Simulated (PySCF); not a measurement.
**[CH3]+ (SMILES [CH3+]) at BCCD(T)/6-31G**

What is the energy change on altering one bond length of [CH3]+ at BCCD(T)/6-31G? The job is set up through a Python script.

The results are computed with PySCF 2.14.0.

10 further runs of the same task are left out: 10 set aside as unsound or not needed.

## (1) Starting point

[CH3]+: 4 atoms, total charge +1, spin state singlet. SMILES: `[CH3+]`. The shape is that of a GFN2-xTB optimisation.

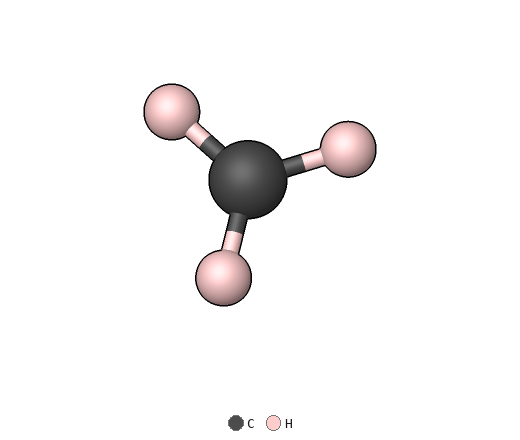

Viewed from a chosen angle; carbon dark grey, hydrogen pink.

## (2) A single-point energy at BCCD(T)/6-31G

calc.py

```python
from pyscf import gto, scf, cc
from pyscf.cc.bccd import bccd_kernel_

mol = gto.M(
    atom='C 0.000420 -0.000440 -0.000010; H 0.271950 0.604130 0.882170; H -1.001660 0.102540 -0.449280; H 0.729290 -0.706230 -0.432890',
    basis='6-31g',
    verbose=3,
    spin=0,
    max_memory=1860,
    charge=1,
)

mf = scf.RHF(mol)
mf.conv_tol = 1e-10
mf.kernel()
if not mf.converged:
    mf = mf.newton().run(mf.mo_coeff, mf.mo_occ)

mycc = cc.CCSD(mf, frozen=1).run()
mycc = bccd_kernel_(mycc, diis=True)
e_t = mycc.ccsd_t()
e_tot = mycc.e_tot + e_t
print(f'total energy: {e_tot:.8f} hartree')
```

Run with:

```sh
$ OMP_NUM_THREADS=1 python calc.py
```

Log:

```text
converged SCF energy = -39.2148584385458
E(CCSD) = -39.29878025958252  E_corr = -0.08392182103673958
BCCD loop starts.

******** <class 'pyscf.cc.ccsd.CCSD'> ********
CC2 = 0
CCSD nocc = 3, nmo = 14
frozen orbitals 1
max_cycle = 50
direct = 0
conv_tol = 1e-07
conv_tol_normt = 1e-05
diis_space = 6
diis_start_cycle = 0
diis_start_energy_diff = 1e+09
Init E_corr(CCSD) = -0.0839196128914147
cycle = 1  E_corr(CCSD) = -0.0841446200068264  dE = -0.000225007115  norm(t1,t2) = 0.00696007
cycle = 2  E_corr(CCSD) = -0.0841215020516023  dE = 2.31179552e-05  norm(t1,t2) = 0.00164826
cycle = 3  E_corr(CCSD) = -0.0840875826388409  dE = 3.39194128e-05  norm(t1,t2) = 0.000561465
cycle = 4  E_corr(CCSD) = -0.0840779084624596  dE = 9.67417638e-06  norm(t1,t2) = 4.96941e-05
cycle = 5  E_corr(CCSD) = -0.0840767295761923  dE = 1.17888627e-06  norm(t1,t2) = 9.92789e-06
cycle = 6  E_corr(CCSD) = -0.0840766218126796  dE = 1.07763513e-07  norm(t1,t2) = 2.99596e-06
cycle = 7  E_corr(CCSD) = -0.0840766392049566  dE = -1.7392277e-08  norm(t1,t2) = 9.27996e-07
CCSD converged
E(CCSD) = -39.29879061175291  E_corr = -0.08407663920495659
BCC iter:    0  E:     -39.298790611753  dE:   -1.035e-05  |t1|:    3.141e-04

******** <class 'pyscf.cc.ccsd.CCSD'> ********
CC2 = 0
CCSD nocc = 3, nmo = 14
frozen orbitals 1
max_cycle = 50
direct = 0
conv_tol = 1e-07
conv_tol_normt = 1e-05
diis_space = 6
diis_start_cycle = 0
diis_start_energy_diff = 1e+09
Init E_corr(CCSD) = -0.0840753598418632
cycle = 1  E_corr(CCSD) = -0.08407311961765  dE = 2.24022421e-06  norm(t1,t2) = 0.000312631
cycle = 2  E_corr(CCSD) = -0.084073113925309  dE = 5.69234107e-09  norm(t1,t2) = 3.99467e-05
cycle = 3  E_corr(CCSD) = -0.0840735677535617  dE = -4.53828253e-07  norm(t1,t2) = 1.12521e-05
cycle = 4  E_corr(CCSD) = -0.0840737601195917  dE = -1.9236603e-07  norm(t1,t2) = 1.97196e-06
cycle = 5  E_corr(CCSD) = -0.0840737666526932  dE = -6.53310159e-09  norm(t1,t2) = 4.25116e-07
CCSD converged
E(CCSD) = -39.29878998176681  E_corr = -0.08407376665269324
BCC iter:    1  E:     -39.298789981767  dE:    6.300e-07  |t1|:    4.509e-05

******** <class 'pyscf.cc.ccsd.CCSD'> ********
CC2 = 0
CCSD nocc = 3, nmo = 14
frozen orbitals 1
max_cycle = 50
direct = 0
conv_tol = 1e-07
conv_tol_normt = 1e-05
diis_space = 6
diis_start_cycle = 0
diis_start_energy_diff = 1e+09
Init E_corr(CCSD) = -0.0840737830542376
cycle = 1  E_corr(CCSD) = -0.0840739474485956  dE = -1.64394358e-07  norm(t1,t2) = 4.15019e-05
cycle = 2  E_corr(CCSD) = -0.0840739252943433  dE = 2.21542523e-08  norm(t1,t2) = 4.18276e-06
CCSD converged
E(CCSD) = -39.29879009903971  E_corr = -0.08407392529434328
BCC iter:    2  E:     -39.298790099040  dE:   -1.173e-07  |t1|:    8.967e-07
CCSD(T) correction = -0.000859617736514437
total energy: -39.29964972 hartree
```

Run time: 0.76 s. Hardware: 1 thread of Arm Neoverse V1, shared host; peak memory 0.1 GiB.

## (3) The distorted shape at the same level

input.xyz

```xyz
4
CH3
C     -0.325425    -0.725944    -1.058655
H      0.271950     0.604130     0.882170
H     -1.327505    -0.622964    -1.507925
H      0.403445    -1.431734    -1.491535
```

input.py

```python
from pyscf import gto, scf, cc
from pyscf.cc.bccd import bccd_kernel_

molecule = gto.Mole()
molecule.atom = 'input.xyz'
molecule.basis = '6-31g'
molecule.max_memory = 1860
molecule.verbose = 3
molecule.charge = 1
molecule.build()

myscf = scf.RHF(molecule)
myscf.conv_tol = 1e-10
myscf.kernel()
if not myscf.converged:
    myscf = myscf.newton().run(myscf.mo_coeff, myscf.mo_occ)

mycc = cc.CCSD(myscf, frozen=1).run()
mycc = bccd_kernel_(mycc, diis=True)
e_t = mycc.ccsd_t()
e_final = mycc.e_tot + e_t
print(f'total energy: {e_final:.8f} hartree')
```

Run with:

```sh
$ OMP_NUM_THREADS=1 python input.py
```

Log:

```text
converged SCF energy = -38.9959099504599
E(CCSD) = -39.13057757619356  E_corr = -0.1346676257336704
BCCD loop starts.

[... 23 lines left out ...]
CCSD converged
[... 26 lines left out ...]
CCSD converged
[... 23 lines left out ...]
CCSD converged
[... 3 lines left out ...]
******** <class 'pyscf.cc.ccsd.CCSD'> ********
CC2 = 0
CCSD nocc = 3, nmo = 14
frozen orbitals 1
max_cycle = 50
direct = 0
conv_tol = 1e-07
conv_tol_normt = 1e-05
diis_space = 6
diis_start_cycle = 0
diis_start_energy_diff = 1e+09
Init E_corr(CCSD) = -0.15046530306784
cycle = 1  E_corr(CCSD) = -0.150455131478465  dE = 1.01715894e-05  norm(t1,t2) = 0.000148749
cycle = 2  E_corr(CCSD) = -0.150462606601136  dE = -7.47512267e-06  norm(t1,t2) = 4.50595e-05
cycle = 3  E_corr(CCSD) = -0.150459933860554  dE = 2.67274058e-06  norm(t1,t2) = 2.2312e-05
cycle = 4  E_corr(CCSD) = -0.150460379452888  dE = -4.45592334e-07  norm(t1,t2) = 3.30643e-06
cycle = 5  E_corr(CCSD) = -0.150460541700803  dE = -1.62247915e-07  norm(t1,t2) = 1.311e-06
cycle = 6  E_corr(CCSD) = -0.150460651206333  dE = -1.0950553e-07  norm(t1,t2) = 6.30186e-07
cycle = 7  E_corr(CCSD) = -0.150460681966353  dE = -3.07600205e-08  norm(t1,t2) = 1.76657e-07
CCSD converged
E(CCSD) = -39.13060020658442  E_corr = -0.1504606819663531
BCC iter:    3  E:     -39.130600206584  dE:    2.480e-08  |t1|:    1.623e-06
CCSD(T) correction = -0.00391069764854726
total energy: -39.13451090 hartree
```

Run time: 1 s. Hardware: 1 thread of Arm Neoverse V1, shared host; peak memory 0.1 GiB.

## (4) Outcome

At BCCD(T)/6-31G, 1 core orbital frozen:

| quantity | value |
| --- | --- |
| first shape: total energy | -39.29965 Eh |
| first shape: correlation energy (1 core orbital frozen) | -84.8 mEh |
| first shape: (T) correction | -0.86 mEh |
| distorted shape: total energy | -39.13451 Eh |
| distorted shape: correlation energy (1 core orbital frozen) | -138.6 mEh |
| distorted shape: (T) correction | -3.91 mEh |
| energy change with the C1–H2 bond stretched from 1.103 to 2.427 Å | 4.494 eV |

**Reading.** With the C1–H2 bond stretched from 1.103 to 2.427 Å the energy rises by 4.49 eV (104 kcal/mol). The first shape isn't relaxed at this level, so the change isn't measured from a minimum. The triples (first shape) make up 1.0 % of the correlation energy. The triples (distorted shape) make up 2.8 % of the correlation energy.
